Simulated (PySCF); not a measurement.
Geometry relaxation, with input and output: Si$_{4}$H$_{7}$O$_{4}$F

- system: Si$_{4}$H$_{7}$O$_{4}$F, SMILES F[SiH]1O[SiH2]O[SiH2]O[SiH2]O1
- method: PBE0-D3(BJ)/def2-SVP geometry optimisation, gas phase (PySCF 2.14.0)

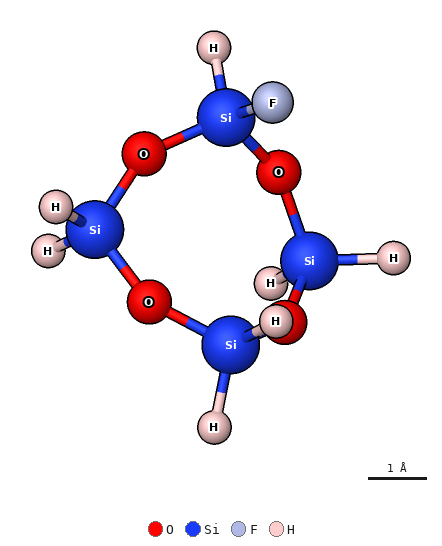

The starting structure (ball-and-stick view, seen at a tilt).

## Key numbers

```json
{"quantity": "outcome", "value": "converged"}
{"quantity": "total energy", "value": "−1561.778958 hartree"}
{"quantity": "dipole moment", "value": "0.77 D"}
{"quantity": "point group", "value": "C1"}
{"quantity": "hardware", "value": "1 CPU thread, shared host"}
{"quantity": "wall time", "value": "6.8 min"}
{"quantity": "peak memory", "value": "1.1 GiB"}
```

## The input
```
{"job": {"xc": "PBE0", "basis": "def2-SVP", "d3": "d3bj", "grid": 2, "kind": "geom", "shake": 0.01}, "charge": 0, "multiplicity": 1}
O     -0.450276    -0.381259    -1.815734
Si    -1.287080     1.004481    -1.476898
O     -1.430925     1.254874     0.106525
Si    -0.952295     0.917968     1.637091
O      0.562489     0.452608     1.734855
Si     1.865006    -0.260179     1.124978
O      1.525660    -1.146097    -0.191989
Si     0.464429    -1.560054    -1.315990
F     -0.524776    -2.649376    -0.632235
H     -0.495596     2.097779    -2.020750
H     -2.640554     0.798783    -1.963790
H     -1.045371     2.187849     2.350351
H     -1.844105    -0.175316     2.097911
H      2.770367     0.777957     0.690302
H      2.320648    -1.228023     2.127320
H      1.150929    -2.103311    -2.429803
```

The first line tells a small driver script what to run in PySCF; the rest is the geometry in Å.

Run as:
```bash
OMP_NUM_THREADS=1 python <driver script> task.json out
```

## The program's output
```
step   0  E = -1561.76082426  max force = 0.043091
step   1  E = -1561.77793045  max force = 0.006539
step   2  E = -1561.77818832  max force = 0.002338
step   3  E = -1561.77822381  max force = 0.001178
step   4  E = -1561.77823829  max force = 0.001167
step   5  E = -1561.77826509  max force = 0.002028
step   6  E = -1561.77830198  max force = 0.002919
step   7  E = -1561.77836344  max force = 0.003986
step   8  E = -1561.77849979  max force = 0.003581
step   9  E = -1561.77869864  max force = 0.001980
step  10  E = -1561.77878438  max force = 0.001503
step  11  E = -1561.77885100  max force = 0.001709
step  12  E = -1561.77888401  max force = 0.001234
step  13  E = -1561.77889449  max force = 0.001163
step  14  E = -1561.77891286  max force = 0.000703
step  15  E = -1561.77892082  max force = 0.000569
step  16  E = -1561.77894054  max force = 0.000681
step  17  E = -1561.77894942  max force = 0.000805
step  18  E = -1561.77895640  max force = 0.000498
step  19  E = -1561.77895796  max force = 0.000187
optimisation converged
```

## Trajectory as extended XYZ (Å, eV, eV/Å), 7 of the 20 frames kept, from step=0 to step=19
```
16
Properties=species:S:1:pos:R:3:forces:R:3 step=0 energy=-42497.67666
O    -0.4503   -0.3813   -1.8157   -1.0903   1.7370  -0.5727
Si   -1.2871    1.0045   -1.4769   -0.0049  -0.3763  -0.6499
O    -1.4309    1.2549    0.1065    0.1052   0.1242   0.7106
Si   -0.9523    0.9180    1.6371   -2.2159   0.5059   0.2772
O     0.5625    0.4526    1.7349    0.7111  -0.0083   0.4382
Si    1.8650   -0.2602    1.1250    1.0184  -0.7723   0.3733
O     1.5257   -1.1461   -0.1920    0.4227  -0.0134  -0.0688
Si    0.4644   -1.5600   -1.3160   -0.2291  -1.9809   0.4969
F    -0.5248   -2.6494   -0.6322    0.1339  -0.0167  -0.0993
H    -0.4956    2.0978   -2.0208    0.1371   0.4984  -0.4495
H    -2.6406    0.7988   -1.9638   -0.4974   0.1281  -0.5108
H    -1.0454    2.1879    2.3504   -0.2003   0.3204   0.4579
H    -1.8441   -0.1753    2.0979   -0.0046   0.0216   0.2360
H     2.7704    0.7780    0.6903    0.7179   0.5379  -0.0431
H     2.3207   -1.2280    2.1273    0.4285  -0.0321   0.3159
H     1.1509   -2.1033   -2.4298    0.5677  -0.6733  -0.9117
16
Properties=species:S:1:pos:R:3:forces:R:3 step=3 energy=-42498.15013
O    -0.4627   -0.3656   -1.8304    0.0322   0.0506  -0.0095
Si   -1.3082    1.0229   -1.5119   -0.0173  -0.0192  -0.0166
O    -1.4393    1.2563    0.1132    0.0115  -0.0096   0.0183
Si   -1.0114    0.9551    1.6795   -0.0243   0.0160  -0.0096
O     0.5569    0.4485    1.7497    0.0253  -0.0087   0.0042
Si    1.9052   -0.2892    1.1567   -0.0126   0.0009   0.0152
O     1.5277   -1.1715   -0.1926    0.0081   0.0228  -0.0309
Si    0.4667   -1.6199   -1.3517   -0.0079  -0.0606   0.0078
F    -0.5116   -2.7366   -0.7173    0.0024   0.0142  -0.0015
H    -0.5623    2.1613   -2.1084   -0.0034  -0.0016  -0.0011
H    -2.6678    0.8847   -2.0894    0.0018   0.0027   0.0020
H    -1.1306    2.2194    2.4469    0.0020  -0.0026  -0.0008
H    -1.8907   -0.1119    2.2250   -0.0009  -0.0016   0.0000
H     2.8943    0.7491    0.7663   -0.0027  -0.0091   0.0037
H     2.4445   -1.2112    2.1862   -0.0015  -0.0016   0.0021
H     1.1780   -2.2028   -2.4996   -0.0128   0.0073   0.0168
16
Properties=species:S:1:pos:R:3:forces:R:3 step=6 energy=-42498.15225
O    -0.3973   -0.3132   -1.8661    0.1501  -0.1279  -0.0340
Si   -1.2721    1.0494   -1.5403   -0.0961   0.0927   0.0421
O    -1.4133    1.2556    0.0895    0.0013   0.0110  -0.0832
Si   -1.0231    0.9556    1.6613    0.0996  -0.0526   0.1239
O     0.5383    0.4187    1.7746   -0.1471   0.0482  -0.0359
Si    1.8802   -0.3397    1.2001    0.1077  -0.0191   0.0605
O     1.5304   -1.1760   -0.1855   -0.0004  -0.0062  -0.0247
Si    0.4781   -1.6011   -1.3592   -0.1026   0.1418  -0.0215
F    -0.5587   -2.6672   -0.7354   -0.0098  -0.0428   0.0205
H    -0.5561    2.2149   -2.1200    0.0249  -0.0079   0.0090
H    -2.6278    0.9027   -2.1261   -0.0007  -0.0252   0.0136
H    -1.1327    2.2220    2.4266    0.0025   0.0098  -0.0104
H    -1.9294   -0.0930    2.1989   -0.0026  -0.0003  -0.0157
H     2.9159    0.6733    0.8709   -0.0156   0.0170  -0.0119
H     2.3698   -1.2991    2.2216   -0.0290  -0.0125  -0.0061
H     1.1865   -2.2142   -2.4885    0.0178  -0.0259  -0.0261
16
Properties=species:S:1:pos:R:3:forces:R:3 step=10 energy=-42498.16538
O    -0.0535   -0.0587   -1.9894   -0.0773   0.0361  -0.0714
Si   -1.1512    1.1343   -1.6299    0.0432  -0.0329   0.0480
O    -1.3236    1.2474    0.0027   -0.0083   0.0299   0.0123
Si   -1.0675    0.9669    1.6071   -0.0058  -0.0131  -0.0126
O     0.4121    0.2753    1.8390    0.0411  -0.0146  -0.0571
Si    1.7542   -0.5693    1.3877   -0.0733   0.0112  -0.0284
O     1.5823   -1.1474   -0.1574    0.0412  -0.0251   0.0287
Si    0.5867   -1.4489   -1.4174    0.0480  -0.0506   0.0538
F    -0.6245   -2.3734   -0.8722   -0.0102   0.0405  -0.0156
H    -0.6067    2.4076   -2.1633   -0.0169   0.0045  -0.0031
H    -2.4664    0.7902   -2.2267    0.0022   0.0030  -0.0131
H    -1.0901    2.2680    2.3218   -0.0046  -0.0021   0.0034
H    -2.1162    0.0379    2.1016   -0.0060   0.0093   0.0120
H     2.9272    0.3406    1.3963    0.0067  -0.0098   0.0153
H     1.9244   -1.7206    2.3089    0.0170   0.0045   0.0087
H     1.3013   -2.1613   -2.4864    0.0028   0.0090   0.0191
16
Properties=species:S:1:pos:R:3:forces:R:3 step=13 energy=-42498.16838
O     0.0665    0.0221   -2.0074   -0.0130  -0.0130   0.0215
Si   -1.1164    1.1376   -1.6606    0.0073   0.0120  -0.0485
O    -1.3108    1.2556   -0.0321   -0.0143   0.0145   0.0287
Si   -1.0796    0.9880    1.5775   -0.0200  -0.0013   0.0035
O     0.3661    0.2352    1.8244    0.0189   0.0000  -0.0045
Si    1.7025   -0.6472    1.4425   -0.0054   0.0211   0.0598
O     1.6244   -1.1479   -0.1358    0.0112  -0.0262  -0.0339
Si    0.6398   -1.3939   -1.4171    0.0131   0.0173  -0.0099
F    -0.6386   -2.2438   -0.9029    0.0071  -0.0131   0.0065
H    -0.6631    2.4423   -2.2025    0.0032   0.0016   0.0028
H    -2.3985    0.7003   -2.2702    0.0001  -0.0034   0.0084
H    -1.0523    2.2986    2.2754    0.0079  -0.0005  -0.0051
H    -2.1731    0.1187    2.0833    0.0020  -0.0049  -0.0028
H     2.9103    0.2036    1.5860   -0.0037   0.0042  -0.0069
H     1.7612   -1.8399    2.3253   -0.0092  -0.0033  -0.0081
H     1.3502   -2.1407   -2.4633   -0.0052  -0.0052  -0.0116
16
Properties=species:S:1:pos:R:3:forces:R:3 step=16 energy=-42498.16963
O     0.0347   -0.0080   -1.9874    0.0115  -0.0143   0.0226
Si   -1.1269    1.1330   -1.6591   -0.0002  -0.0076   0.0239
O    -1.3307    1.2720   -0.0313   -0.0099   0.0128  -0.0298
Si   -1.0840    0.9968    1.5742    0.0350  -0.0225   0.0134
O     0.3688    0.2492    1.8037   -0.0316   0.0217  -0.0077
Si    1.7099   -0.6287    1.4347    0.0095  -0.0270  -0.0332
O     1.6383   -1.1572   -0.1384    0.0109   0.0220   0.0288
Si    0.6406   -1.4145   -1.4069   -0.0256   0.0114  -0.0250
F    -0.6134   -2.2900   -0.8756   -0.0004   0.0002  -0.0011
H    -0.6461    2.4247   -2.2084   -0.0002  -0.0005  -0.0038
H    -2.4144    0.7117   -2.2678    0.0003   0.0019  -0.0043
H    -1.0507    2.3040    2.2776   -0.0061   0.0014   0.0012
H    -2.1667    0.1174    2.0858   -0.0016   0.0026   0.0009
H     2.9106    0.2344    1.5608    0.0028  -0.0018   0.0045
H     1.7748   -1.8111    2.3306    0.0019   0.0029   0.0044
H     1.3437   -2.1450   -2.4701    0.0035  -0.0032   0.0052
16
Properties=species:S:1:pos:R:3:forces:R:3 step=19 energy=-42498.17010
O     0.0471   -0.0055   -1.9682   -0.0015   0.0043  -0.0020
Si   -1.1236    1.1328   -1.6651    0.0024  -0.0027   0.0013
O    -1.3453    1.2921   -0.0419   -0.0015   0.0045   0.0000
Si   -1.0894    1.0084    1.5617    0.0002  -0.0060   0.0009
O     0.3570    0.2481    1.7805    0.0030   0.0087  -0.0021
Si    1.7010   -0.6384    1.4416   -0.0001  -0.0074  -0.0068
O     1.6604   -1.1601   -0.1345   -0.0040   0.0066   0.0077
Si    0.6532   -1.4143   -1.3977    0.0013  -0.0096  -0.0009
F    -0.5987   -2.2894   -0.8604    0.0015   0.0018  -0.0007
H    -0.6429    2.4192   -2.2270   -0.0009   0.0000  -0.0007
H    -2.4019    0.6977   -2.2835   -0.0002   0.0004  -0.0002
H    -1.0438    2.3137    2.2681   -0.0002  -0.0002   0.0002
H    -2.1768    0.1370    2.0770   -0.0004  -0.0001  -0.0003
H     2.9048    0.2153    1.5988    0.0002  -0.0012   0.0013
H     1.7364   -1.8224    2.3371    0.0010   0.0004   0.0010
H     1.3510   -2.1452   -2.4643   -0.0008   0.0007   0.0013
```

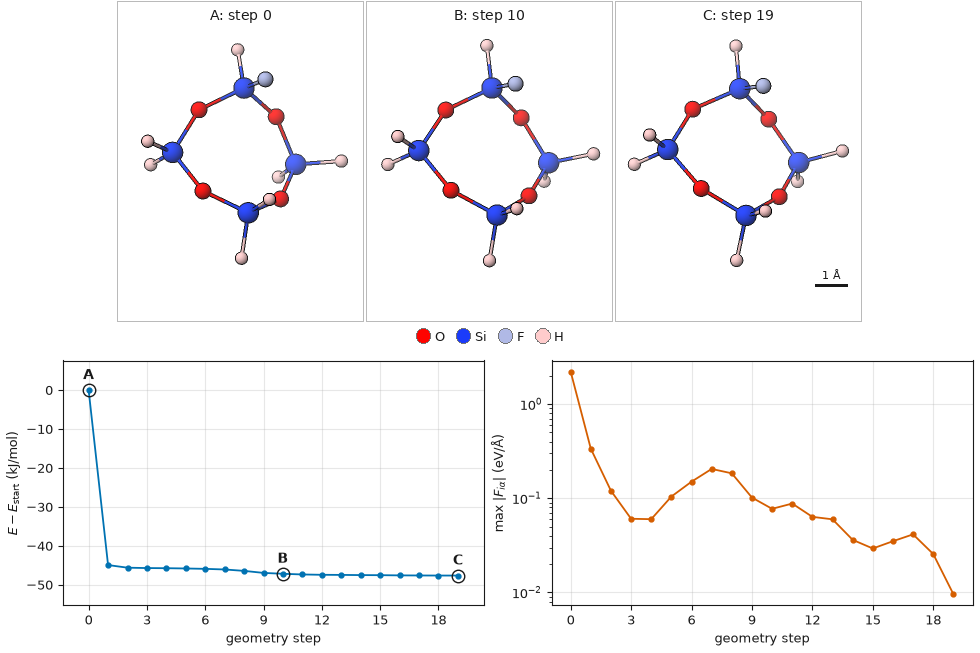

Frames of the relaxation (ball-and-stick view, seen at a tilt) above the curves, on which the letters mark them (steps are counted from 0).

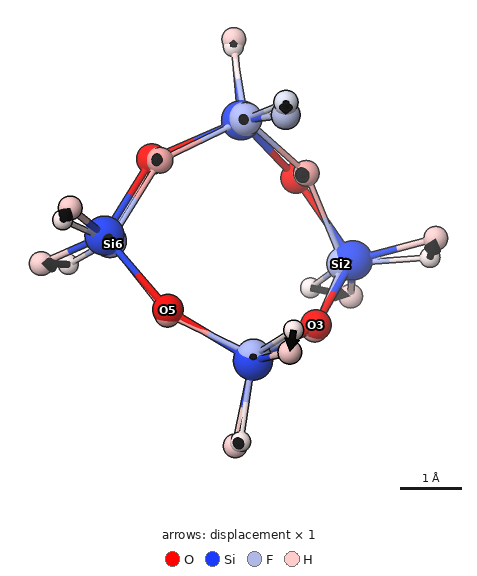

Start (faint) and end (solid) with the displacements as black arrows, at true length (ball-and-stick view, seen at a tilt). The two geometries are laid on each other by the best rigid fit. Over 19 geometry steps the energy falls by 47.6 kJ/mol. The largest force component goes from 2.2 to 0.0096 eV/Å. The largest move after the best rigid fit is that of H10, 0.68 Å. By element the largest moves are H 0.68 Å, O 0.37 Å, F 0.27 Å, Si 0.20 Å. Among the contacts that change: O1–Si8 1.574 → 1.636 Å, Si4–O5 1.588 → 1.649 Å, Si8–H16 1.417 → 1.469 Å, O5–Si6 1.605 → 1.645 Å. Among the angles that change: Si4–O5–Si6 151.8° → 159.7°, Si2–O3–Si4 149.4° → 157.2°, Si2–O1–Si8 149.0° → 142.0°. (Atoms are counted from 1 in the order of the input.)

Hardware: one thread of Arm Neoverse V2. The machine was shared with other jobs.
